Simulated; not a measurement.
**Geometry relaxation, with input and output: Al2NH5Cl2O (part 1 of 2)**

Al2NH5Cl2O, computed with RKS PBE0-D4/cc-pVDZ.

The input holds or restrains some coordinates. It belongs to a series of runs on one base structure; here: pulled along the bonds that form and break, towards end B. Figures and captions count atoms from 1; the log counts them from 0 in places.

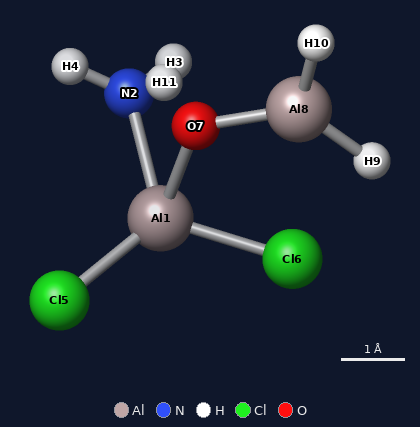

*The starting structure (ball-and-stick view, seen at a tilt; atoms are numbered from 1 in the order of the input). Sticks mark near contacts.*

Summary:

- outcome: converged under the restraints of the input
- total energy: −41846.2587 eV
- mean-field energy: −41846.0172 eV
- largest force (length of the vector) at the end, held atoms and coordinates included: 1.241 eV/Å
- hardware: 4 threads of Arm Neoverse V1, 24 GiB of memory available, shared host
- wall time: 51 s (CPU time 3.2 min)
- peak memory: 0.36 GiB

Input:
```yaml
crystal:
  periodic: [false, false, false]
  atoms:
    - { symbol: Al, position_ang: [0.0, 0.0, 0.0] }
    - { symbol: "N", position_ang: [0.0, 0.0, 2.27] }
    - { symbol: H, position_ang: [-0.877, -0.2713, 2.8] }
    - { symbol: H, position_ang: [0.877, 0.2713, 2.8] }
    - { symbol: Cl, position_ang: [1.9312, 0.0, -1.115] }
    - { symbol: Cl, position_ang: [-1.9312, 0.0, -1.115] }
    - { symbol: O, position_ang: [-0.6052, 1.8788, 0.6559] }
    - { symbol: Al, position_ang: [-2.1764, 2.6308, 0.2897] }
    - { symbol: H, position_ang: [-3.2705, 1.8203, -0.4716] }
    - { symbol: H, position_ang: [-2.4593, 4.1004, 0.7301] }
    - { symbol: H, position_ang: [-0.389, 1.2078, 1.8121] }
basis:
  gaussian: { orbitals: cc-pVDZ }
hamiltonian:
  xc: pbe0
  dispersion: d4
relax:
  f_tol: 0.15
  max_steps: 25
  restrain:
    - { distance: [0, 6], at: 1.78, k: 30.0 }
    - { distance: [10, 1], at: 1.06, k: 30.0 }
    - { distance: [0, 1], at: 3.12, k: 30.0 }
    - { distance: [10, 6], at: 2.21, k: 30.0 }
output:
  orbitals: {}
```

Run as:
```bash
dft run input.yaml --threads 4 --pin off --max-ram 5120MiB --backend cpu --events-out ev --progress --plain --runs-dir out
```

The program's output:
```
The last accepted step is kept in [file] (removed where the run ends without a failure and the disk answers)
Engine: dft, aarch64-unknown-linux-gnu
Functional definition: PBE0
  parameter a = 0.25
  parameter kappa = 0.804
  parameter beta = 0.06672455060314922
  exchange = (1 - a)*pbe_x(kappa = kappa, mu = beta*pi^2/3) + a*exact_x
  correlation = pbe_c(beta = beta)
1374 factors; integrals over basis functions are off by at most 3.0e-4 eV
mean field evaluation 1: about -41835.2601 eV, gradient 6.5e1 eV
mean field evaluation 2: about -41808.3139 eV, gradient 1.3e2 eV
mean field evaluation 4: about -41843.6097 eV, gradient 1.1e1 eV
mean field evaluation 8: about -41843.8910 eV, gradient 6.0e-1 eV
mean field evaluation 16: about -41843.8920 eV, gradient 3.6e-5 eV
mean field -41843.89203693 eV, -1537.7346695486 hartree, gradient 3.6e-5 eV, S^2 0.000000; 0 other end points of the search recorded, 0 dependent functions left out
the calculation of the forces begins
reference -41843.89207582 eV, -1537.7346709777 hartree; 40, 40 occupied and 85, 85 virtual orbitals, 1374 factors
relax step   1: F+E_penalty+E_count = -41844.16059432 eV  Δ(F+E_penalty+E_count) = +0.000e0 eV  max|allowed force component| = 3.054e0 eV/Å  E_restraint = 24.42676807 eV  max|allowed force component, restraints' pulls added| = 2.449e1 eV/Å  Δτ_max = 0.0000 Å  (28 SCF iters, accepted)
  distance Al 0 - O 6 = 2.0800 Å
  distance H 10 - N 1 = 1.3490 Å
  distance Al 0 - N 1 = 2.2700 Å
  distance H 10 - O 6 = 1.3542 Å
these checks for a lower state are left out or cut short: starts, cluster_reference, orbital_swaps, neighbouring_geometries, increment
1374 factors; integrals over basis functions are off by at most 3.0e-4 eV
mean field -41844.16199627 eV, -1537.7445903714 hartree, gradient 1.4e-5 eV, S^2 0.000000; 0 other end points of the search recorded, 0 dependent functions left out
[... from here on the field's lines of each further geometry are left out, up to the last ...]
relax step   2: F+E_penalty+E_count = -41844.42854810 eV  Δ(F+E_penalty+E_count) = -2.680e-1 eV  max|allowed force component| = 4.550e0 eV/Å  E_restraint = 9.94817791 eV  max|allowed force component, restraints' pulls added| = 1.662e1 eV/Å  Δτ_max = 0.1949 Å  (35 SCF iters, accepted)
relax step   3: F+E_penalty+E_count = -41844.81252289 eV  Δ(F+E_penalty+E_count) = -3.840e-1 eV  max|allowed force component| = 3.746e0 eV/Å  E_restraint = 2.23609839 eV  max|allowed force component, restraints' pulls added| = 6.865e0 eV/Å  Δτ_max = 0.1946 Å  (30 SCF iters, accepted)
relax step   4: F+E_penalty+E_count = -41845.29492247 eV  Δ(F+E_penalty+E_count) = -4.824e-1 eV  max|allowed force component| = 2.915e0 eV/Å  E_restraint = 0.16770173 eV  max|allowed force component, restraints' pulls added| = 1.840e0 eV/Å  Δτ_max = 0.1994 Å  (29 SCF iters, accepted)
relax step   5: F+E_penalty+E_count = -41845.74447650 eV  Δ(F+E_penalty+E_count) = -4.496e-1 eV  max|allowed force component| = 3.505e0 eV/Å  E_restraint = 0.02815167 eV  max|allowed force component, restraints' pulls added| = 2.357e0 eV/Å  Δτ_max = 0.1949 Å  (30 SCF iters, accepted)
relax step   6: F+E_penalty+E_count = -41845.99440459 eV  Δ(F+E_penalty+E_count) = -2.499e-1 eV  max|allowed force component| = 1.037e0 eV/Å  E_restraint = 0.01716623 eV  max|allowed force component, restraints' pulls added| = 1.006e0 eV/Å  Δτ_max = 0.1914 Å  (30 SCF iters, accepted)
relax step   7: F+E_penalty+E_count = -41846.13801409 eV  Δ(F+E_penalty+E_count) = -1.436e-1 eV  max|allowed force component| = 1.151e0 eV/Å  E_restraint = 0.02710555 eV  max|allowed force component, restraints' pulls added| = 2.731e-1 eV/Å  Δτ_max = 0.1997 Å  (30 SCF iters, accepted)
relax step   8: F+E_penalty+E_count = -41846.16650485 eV  Δ(F+E_penalty+E_count) = -2.849e-2 eV  max|allowed force component| = 1.161e0 eV/Å  E_restraint = 0.02808677 eV  max|allowed force component, restraints' pulls added| = 3.300e-1 eV/Å  Δτ_max = 0.2000 Å  (29 SCF iters, accepted)
relax step   9: F+E_penalty+E_count = -41846.19706444 eV  Δ(F+E_penalty+E_count) = -3.056e-2 eV  max|allowed force component| = 9.845e-1 eV/Å  E_restraint = 0.02604020 eV  max|allowed force component, restraints' pulls added| = 2.016e-1 eV/Å  Δτ_max = 0.2000 Å  (29 SCF iters, accepted)
relax step  10: F+E_penalty+E_count = -41846.20452409 eV  Δ(F+E_penalty+E_count) = -7.460e-3 eV  max|allowed force component| = 1.153e0 eV/Å  E_restraint = 0.02359154 eV  max|allowed force component, restraints' pulls added| = 2.345e-1 eV/Å  Δτ_max = 0.1972 Å  (30 SCF iters, accepted)
relax step  11: F+E_penalty+E_count = -41846.23409935 eV  Δ(F+E_penalty+E_count) = -2.958e-2 eV  max|allowed force component| = 1.136e0 eV/Å  E_restraint = 0.02523208 eV  max|allowed force component, restraints' pulls added| = 1.105e-1 eV/Å  Δτ_max = 0.1999 Å  (30 SCF iters, accepted)
relax step  12: F+E_penalty+E_count = -41846.24553580 eV  Δ(F+E_penalty+E_count) = -1.144e-2 eV  max|allowed force component| = 1.119e0 eV/Å  E_restraint = 0.02600277 eV  max|allowed force component, restraints' pulls added| = 1.271e-1 eV/Å  Δτ_max = 0.1951 Å  (30 SCF iters, accepted)
relax step  13: F+E_penalty+E_count = -41846.24523907 eV  Δ(F+E_penalty+E_count) = +2.967e-4 eV  max|allowed force component| = 1.072e0 eV/Å  E_restraint = 0.02645212 eV  max|allowed force component, restraints' pulls added| = 3.154e-1 eV/Å  Δτ_max = 0.1952 Å  (30 SCF iters, rejected (line search))
relax step  14: F+E_penalty+E_count = -41846.25376276 eV  Δ(F+E_penalty+E_count) = -8.227e-3 eV  max|allowed force component| = 1.134e0 eV/Å  E_restraint = 0.02811804 eV  max|allowed force component, restraints' pulls added| = 1.150e-1 eV/Å  Δτ_max = 0.0969 Å  (30 SCF iters, accepted)
the calculation of the forces begins
reference -41846.01724600 eV, -1537.8127695413 hartree; 40, 40 occupied and 85, 85 virtual orbitals, 1374 factors
relax step  15: F+E_penalty+E_count = -41846.25863903 eV  Δ(F+E_penalty+E_count) = -4.876e-3 eV  max|allowed force component| = 1.086e0 eV/Å  E_restraint = 0.02915400 eV  max|allowed force component, restraints' pulls added| = 1.242e-1 eV/Å  Δτ_max = 0.0956 Å  (30 SCF iters, accepted)
  distance Al 0 - O 6 = 1.7526 Å
  distance H 10 - N 1 = 1.0404 Å
  distance Al 0 - N 1 = 3.0924 Å
  distance H 10 - O 6 = 2.2171 Å
1374 factors; integrals over basis functions are off by at most 3.5e-4 eV
mean field evaluation 128: about -41846.0172 eV, gradient 2.3e-2 eV
```

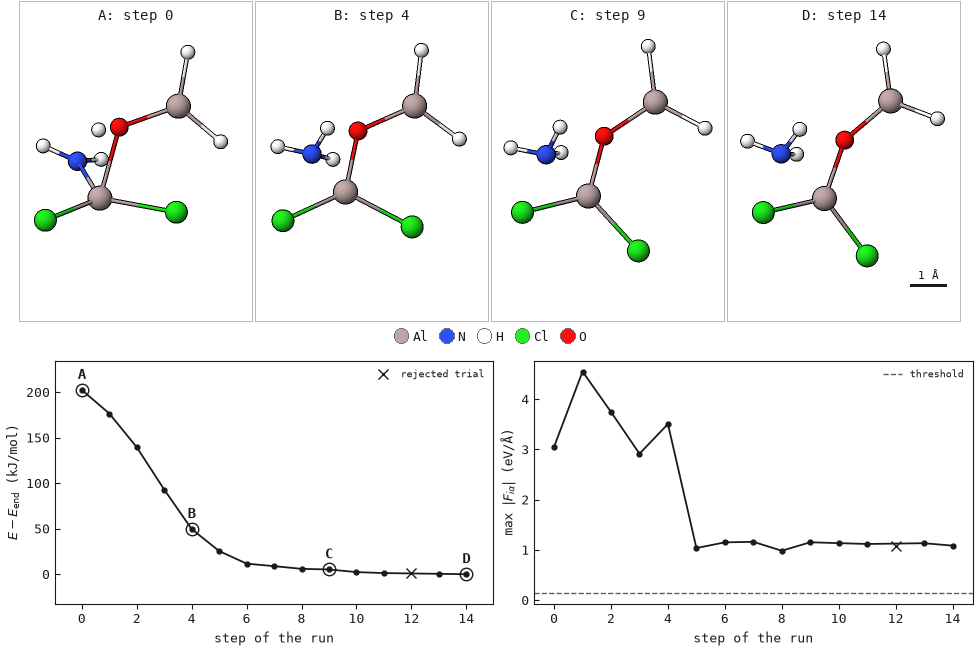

*Frames of the restrained relaxation (ball-and-stick view, seen at a tilt) above the curves, on which the letters mark them (the first geometry is step 0 here and step 1 in the log).*

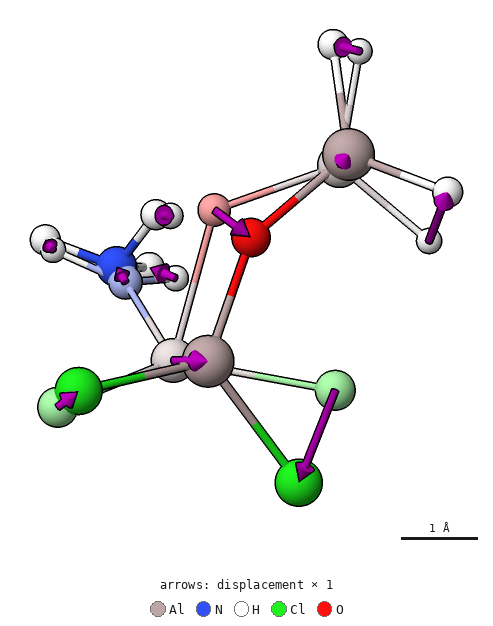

*Start (faint) and end (solid) with the displacements as pink arrows, at true length (ball-and-stick view, seen at a tilt). The two geometries are laid on each other by the best rigid fit.*

Over 14 geometry steps the energy falls by 202.4 kJ/mol. Largest force component: 3.1 eV/Å at the start, 1.1 eV/Å at the end. The line search rejected the trial step at point 12 (counted from 0) and went back. The largest move after the best rigid fit is that of Cl6, 1.43 Å. By element the largest moves are Cl 1.43 Å, H 1.24 Å, Al 0.67 Å, O 0.64 Å, N 0.28 Å. Among the contacts that change: Al1–N2 2.270 → 3.092 Å, Al1–O7 2.080 → 1.753 Å, N2–H11 1.349 → 1.040 Å, Al1–Cl5 2.230 → 2.109 Å. New bonds form: N2–H11 (1.35 → 1.04 Å). Among the angles that change: Cl6–Al1–O7 84.6° → 120.3°, Al1–O7–Al8 125.0° → 146.1°, H3–N2–H4 120.0° → 107.5°. (Atoms are counted from 1 in the order of the input.)

```
mean field -41846.01720652 eV, -1537.8127680903 hartree, gradient 1.3e-5 eV, S^2 0.000000; 1 other end points of the search recorded, 0 dependent functions left out
the calculation of the forces begins
reference -41846.01724600 eV, -1537.8127695413 hartree; 40, 40 occupied and 85, 85 virtual orbitals, 1374 factors
Total energy: -41846.25867851 eV, -1537.8216420224 hartree
Atom 0 at    -0.303299     0.270668    -0.553716 Å, force    -0.218137     0.559275     1.085802 eV/Å
Atom 1 at     0.060117     0.084214     2.511610 Å, force    -0.286897     0.610989    -0.950107 eV/Å
Atom 2 at    -0.615163    -0.326667     3.155670 Å, force     0.034770     0.025914    -0.026491 eV/Å
Atom 3 at     0.914945     0.266683     3.037506 Å, force    -0.059766    -0.018921    -0.036766 eV/Å
Atom 4 at     1.696156     0.321999    -1.221092 Å, force    -0.006666     0.002878     0.003020 eV/Å
Atom 5 at    -1.532440    -1.344301    -1.135384 Å, force     0.011498     0.015478     0.026941 eV/Å
Atom 6 at    -1.003506     1.683403     0.211512 Å, force     0.308030    -0.624819    -0.531718 eV/Å
Atom 7 at    -2.236723     2.891651     0.138706 Å, force    -0.124211     0.015354     0.103188 eV/Å
Atom 8 at    -3.259757     2.902772    -1.080322 Å, force     0.058587     0.030162    -0.017155 eV/Å
Atom 9 at    -2.300365     3.883801     1.383384 Å, force     0.011584    -0.005947    -0.057714 eV/Å
Atom 10 at    -0.320365     1.003877     2.208325 Å, force     0.271209    -0.610363     0.401000 eV/Å
Dipole moment:    -0.158506     0.338764     0.562672 e Å
```

Trajectory as extended XYZ (Å, eV, eV/Å), 15 frames, from step=1 to step=15:
```
11
Properties=species:S:1:pos:R:3:forces:R:3 step=1 energy=-41844.16059
Al    0.0000    0.0000    0.0000   -0.7041   3.0538   1.1804
N     0.0000    0.0000    2.2700   -0.8224   2.2359  -1.8469
H    -0.8770   -0.2713    2.8000    1.8992   0.0286  -0.2948
H     0.8770    0.2713    2.8000   -1.5542  -1.0394  -0.3318
Cl    1.9312    0.0000   -1.1150   -1.3403  -0.2875   0.9708
Cl   -1.9312    0.0000   -1.1150    1.4605  -1.8869  -0.0124
O    -0.6052    1.8788    0.6559    0.4064  -1.4695   0.3800
Al   -2.1764    2.6308    0.2897    0.5698  -0.2385  -0.1164
H    -3.2705    1.8203   -0.4716   -0.6294   0.4300   0.1513
H    -2.4593    4.1004    0.7301    0.1575   0.4719   0.2936
H    -0.3890    1.2078    1.8121    0.5571  -1.2984  -0.3738
11
Properties=species:S:1:pos:R:3:forces:R:3 step=2 energy=-41844.42855
Al   -0.0243    0.1034   -0.1634   -0.6578   3.3800   1.5588
N    -0.0147    0.0442    2.4003   -1.1247   3.4212  -4.5498
H    -0.8751   -0.2779    2.8285    0.6635  -0.4234   1.0301
H     0.8790    0.2645    2.8276   -0.3450  -0.6910   0.9796
Cl    1.9238   -0.0023   -1.1115   -0.8456  -0.2842   0.5917
Cl   -1.9288   -0.0267   -1.1298    0.5383  -2.0311  -0.6153
O    -0.5965    1.8735    0.5045    0.5255  -1.3521  -0.0414
Al   -2.1787    2.6327    0.2835    0.8012  -0.2358  -0.2903
H    -3.2807    1.8271   -0.4695   -0.6713   0.3325   0.1399
H    -2.4561    4.1063    0.7341    0.1653   0.3738   0.3179
H    -0.3482    1.0933    1.9520    0.9506  -2.4899   0.8789
11
Properties=species:S:1:pos:R:3:forces:R:3 step=3 energy=-41844.81252
Al   -0.0500    0.2199   -0.3132   -0.2169   2.9589   1.5781
N    -0.0291    0.0858    2.4938   -0.4206   1.3666  -3.7459
H    -0.8757   -0.2919    2.8606    0.2051  -0.8600   1.4479
H     0.8858    0.2545    2.8585    0.2242  -0.7829   1.3840
Cl    1.9147   -0.0074   -1.1057   -0.4438  -0.2765   0.3098
Cl   -1.9326   -0.0685   -1.1506   -0.3199  -2.1492  -1.0248
O    -0.5846    1.8739    0.3454    0.6495  -0.7966   0.1410
Al   -2.1677    2.6312    0.2743    0.5674  -0.0759  -0.4881
H    -3.2927    1.8327   -0.4659   -0.5836   0.2875   0.1959
H    -2.4521    4.1103    0.7404    0.2293   0.2087   0.3136
H    -0.3164    0.9977    2.1185    0.1094   0.1194  -0.1115
```
